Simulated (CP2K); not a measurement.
**SiF2 (SMILES F[Si]F): SVWN5/def2-TZVP**

Aim: the vertical singlet–triplet gap of SiF2 at SVWN5/def2-TZVP, from 2 runs. 

The results are computed with CP2K 2026.2.

2 further runs of the same task are left out: 2 that didn't finish.

**1. The system as given**

SiF2: 3 atoms, total charge 0, spin state singlet. SMILES: `F[Si]F`. The coordinates come from a PBE0-D4/def2-TZVP relaxation.

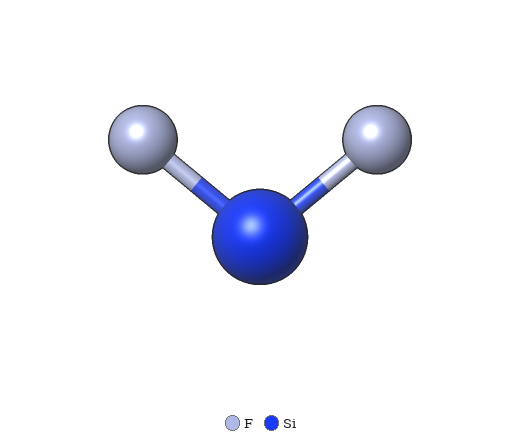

The structure, seen from a chosen angle (fluorine light blue, silicon blue).

**2. The energy at SVWN5/def2-TZVP**

File qs.inp:

```
&GLOBAL
    PROJECT_NAME qs
    RUN_TYPE ENERGY
    PRINT_LEVEL MEDIUM
&END GLOBAL

&FORCE_EVAL
    METHOD QUICKSTEP
    &DFT
        BASIS_SET_FILE_NAME ./def2_tzvp.basis
        POTENTIAL_FILE_NAME POTENTIAL
        &QS
            METHOD GAPW
            EPS_DEFAULT 1.0E-10
        &END QS
        &MGRID
            CUTOFF 280
            REL_CUTOFF 50
            NGRIDS 4
        &END MGRID
        ! cluster boundary conditions
        &POISSON
            PERIODIC NONE
            POISSON_SOLVER MULTIPOLE
        &END POISSON
        &SCF
            SCF_GUESS ATOMIC
            EPS_SCF 1.0E-06
            MAX_SCF 30
            &OT
                MINIMIZER DIIS
                PRECONDITIONER FULL_ALL
            &END OT
            &OUTER_SCF
                EPS_SCF 1.0E-06
                MAX_SCF 5
            &END OUTER_SCF
        &END SCF
        &XC
            &XC_FUNCTIONAL
                &LDA_X
                &END LDA_X
                &LDA_C_VWN
                &END LDA_C_VWN
            &END XC_FUNCTIONAL
        &END XC
        &PRINT
            &MOMENTS
                PERIODIC F
                REFERENCE COM
                MAX_MOMENT 1
            &END MOMENTS
            &MO_CUBES
                NLUMO 3
                NHOMO -1
                WRITE_CUBE F
            &END MO_CUBES
            &LOWDIN ON
            &END LOWDIN
            &HIRSHFELD OFF
            &END HIRSHFELD
        &END PRINT
    &END DFT
    ! atoms, cell and kinds
    &SUBSYS
        ! vacuum box
        &CELL
            ABC 8 9.4 7.6
            PERIODIC NONE
        &END CELL
        &COORD
            UNIT bohr
            F      0.3142615     2.3561105     0.4335032
            Si    -1.1241981    -0.0876833    -0.6237986
            F      0.8099366    -2.2684272     0.1902954
        &END COORD
        &TOPOLOGY
            &CENTER_COORDINATES
            &END CENTER_COORDINATES
        &END TOPOLOGY
        &KIND F
            BASIS_SET def2-TZVP
            POTENTIAL ALL
            LEBEDEV_GRID 194
            RADIAL_GRID 100
        &END KIND
        &KIND Si
            BASIS_SET def2-TZVP
            POTENTIAL ALL
            LEBEDEV_GRID 194
            RADIAL_GRID 100
        &END KIND
    &END SUBSYS
&END FORCE_EVAL
```

On the command line:

```
$ OMP_NUM_THREADS=1 cp2k.psmp -i qs.inp -o qs.out
```

The log of the run:

```text
CP2K| version string:                                       CP2K version 2026.2
[...]
 GLOBAL| Method name                                                        CP2K
[...]
 GLOBAL| Run type                                                         ENERGY
[...]
 DFT| Spin restricted Kohn-Sham (RKS) calculation                            RKS
 DFT| Multiplicity                                                             1
[...]
 DFT| Charge                                                                   0
[...]
 FUNCTIONAL| LDA_X:
[...]
 FUNCTIONAL| LDA_C_VWN:
[...]
 QS| Method:                                                                GAPW
[...]
 QS| Density cutoff [a.u.]:                                                140.0
[...]
 QS| Relative density cutoff [a.u.]:                                        25.0
[...]
                             - Atoms:                                          3
[...]
                             - Spherical basis functions:                     99
[...]
 Number of electrons:                                                         32
[...]
     1 OT DIIS     0.15E+00    0.3     0.29169651      -470.8687684875 -4.71E+02
[...]
     6 OT DIIS     0.15E+00    0.4     0.00000033      -486.9694303483 -3.29E-10
  *** SCF run converged in     6 steps ***
[...]
  Overlap energy of the core charge distribution:               0.00000006045144
  Self energy of the core charge distribution:               -334.78718661432390
  Core Hamiltonian energy:                                   -171.21401153017356
  Hartree energy:                                              47.13936157959274
  Exchange-correlation energy:                                -12.81649229287749
[...]
                     Mulliken Population Analysis
 #  Atom  Element  Kind  Atomic population                           Net charge
       1     F        1          9.211994                             -0.211994
       2     Si       2         13.576240                              0.423760
       3     F        1          9.211766                             -0.211766
 # Total charge                             32.000000                  0.000000
[...]
  Dipole moment [Debye]
    X= -0.9107666E+00 Y= -0.7460426E-01 Z= -0.5037063E+00  Total=      1.0434470
[...]
 WARNING : did not converge in ot_eigensolver
 number of iterations          299  exceeded maximum
 current gradient / target gradient   2.1430051465954142E-004  /    1.0000000000000001E-005
[...]
 HOMO - LUMO gap [eV] :    4.086936
 ENERGY| Total FORCE_EVAL ( QS ) energy [hartree]           -486.969430348331116
[...]
```

Wall time 15 s (1 thread of Arm Neoverse V1, shared host); peak memory 0.37 GiB.

**3. The triplet at the same level**

File mol.inp:

```
&GLOBAL
  PROJECT mol
  RUN_TYPE ENERGY
  PRINT_LEVEL MEDIUM
&END GLOBAL

&FORCE_EVAL
  METHOD QUICKSTEP
  &DFT
    BASIS_SET_FILE_NAME ./def2_tzvp.basis
    POTENTIAL_FILE_NAME POTENTIAL
    MULTIPLICITY 3
    SPIN_POLARIZED T
    &QS
      METHOD GAPW
      EPS_DEFAULT 1.0E-10
    &END QS
    &MGRID
      CUTOFF 280
      REL_CUTOFF 50
      NGRIDS 4
    &END MGRID
    &POISSON
      PERIODIC NONE
      POISSON_SOLVER MULTIPOLE
    &END POISSON
    &SCF
      SCF_GUESS ATOMIC
      EPS_SCF 1.0E-06
      MAX_SCF 40
      &OT
        MINIMIZER DIIS
        PRECONDITIONER FULL_ALL
      &END OT
      &OUTER_SCF
        EPS_SCF 1.0E-06
        MAX_SCF 10
      &END OUTER_SCF
    &END SCF
    &XC
      &XC_FUNCTIONAL
        &LDA_X
        &END LDA_X
        &LDA_C_VWN
        &END LDA_C_VWN
      &END XC_FUNCTIONAL
    &END XC
    &PRINT
      &MOMENTS
        PERIODIC F
        REFERENCE COM
        MAX_MOMENT 1
      &END MOMENTS
      &MO_CUBES
        NLUMO 5
        NHOMO -1
        WRITE_CUBE F
      &END MO_CUBES
      &LOWDIN ON
      &END LOWDIN
      &HIRSHFELD OFF
      &END HIRSHFELD
    &END PRINT
  &END DFT
  &SUBSYS
    &CELL
      ABC 8 9.4 7.6
      PERIODIC NONE
    &END CELL
    &COORD
      F      0.166300     1.246800     0.229400
      Si    -0.594900    -0.046400    -0.330100
      F      0.428600    -1.200400     0.100700
    &END COORD
    &TOPOLOGY
      &CENTER_COORDINATES
      &END CENTER_COORDINATES
    &END TOPOLOGY
    &KIND F
      BASIS_SET def2-TZVP
      POTENTIAL ALL
      LEBEDEV_GRID 194
      RADIAL_GRID 100
    &END KIND
    &KIND Si
      BASIS_SET def2-TZVP
      POTENTIAL ALL
      LEBEDEV_GRID 194
      RADIAL_GRID 100
    &END KIND
  &END SUBSYS
&END FORCE_EVAL
```

On the command line:

```
$ OMP_NUM_THREADS=1 cp2k.psmp mol.inp > mol.out
```

The log of the run, cut to the lines that bear on the results:

```text
CP2K| version string:                                       CP2K version 2026.2
[...]
 GLOBAL| Method name                                                        CP2K
[...]
 GLOBAL| Run type                                                         ENERGY
[...]
 DFT| Spin unrestricted (spin-polarized) Kohn-Sham calculation               UKS
 DFT| Multiplicity                                                             3
[...]
 DFT| Charge                                                                   0
[...]
 FUNCTIONAL| LDA_X:
[...]
 FUNCTIONAL| LDA_C_VWN:
[...]
 QS| Method:                                                                GAPW
[...]
 QS| Density cutoff [a.u.]:                                                140.0
[...]
 QS| Relative density cutoff [a.u.]:                                        25.0
[...]
                             - Atoms:                                          3
[...]
                             - Spherical basis functions:                     99
[...]
 Number of electrons:                                                         17
[...]
     1 OT DIIS     0.15E+00    0.6     0.21851289      -462.1822361546 -4.62E+02
[...]
    10 OT DIIS     0.15E+00    0.7     0.00000049      -486.8455606672 -5.47E-10
  *** SCF run converged in    10 steps ***
[...]
  Overlap energy of the core charge distribution:               0.00000006045143
  Self energy of the core charge distribution:               -334.78718661432390
  Core Hamiltonian energy:                                   -171.17423279124250
  Hartree energy:                                              47.22446951157058
  Exchange-correlation energy:                                -12.81817486158365
[...]
                     Mulliken Population Analysis
 #  Atom  Element  Kind  Atomic population (alpha,beta) Net charge  Spin moment
       1     F        1         4.645833     4.553399    -0.199232     0.092434
       2     Si       2         7.708356     5.893215     0.398429     1.815141
       3     F        1         4.645810     4.553386    -0.199196     0.092424
 # Total charge and spin       17.000000    15.000000    -0.000000     2.000000
[...]
  Dipole moment [Debye]
    X= -0.1448152E+01 Y= -0.1152896E+00 Z= -0.8054197E+00  Total=      1.6610651
[...]
 HOMO - LUMO gap [eV] :    3.705780
 ENERGY| Total FORCE_EVAL ( QS ) energy [hartree]           -486.845560667193865
[...]
```

It took 37 s on 1 thread of Arm Neoverse V1, shared host; peak memory 0.39 GiB.

**4. Summary of results**

At SVWN5/def2-TZVP:

| quantity | value |
| --- | --- |
| singlet: total energy | -486.96943 Eh |
| singlet: dipole moment | 1.04 D |
| singlet: HOMO energy | -7.17 eV |
| singlet: LUMO energy | -3.08 eV |
| singlet: HOMO–LUMO gap | 4.09 eV |
| triplet: total energy | -486.84556 Eh |
| triplet: dipole moment | 1.66 D |
| triplet: HOMO energy (highest over α and β) | -3.96 eV |
| triplet: ⟨S²⟩ | 2.001 |
| vertical energy of the triplet above the singlet | 3.371 eV |

At this shape the triplet lies 3.37 eV (325 kJ/mol) above the singlet.
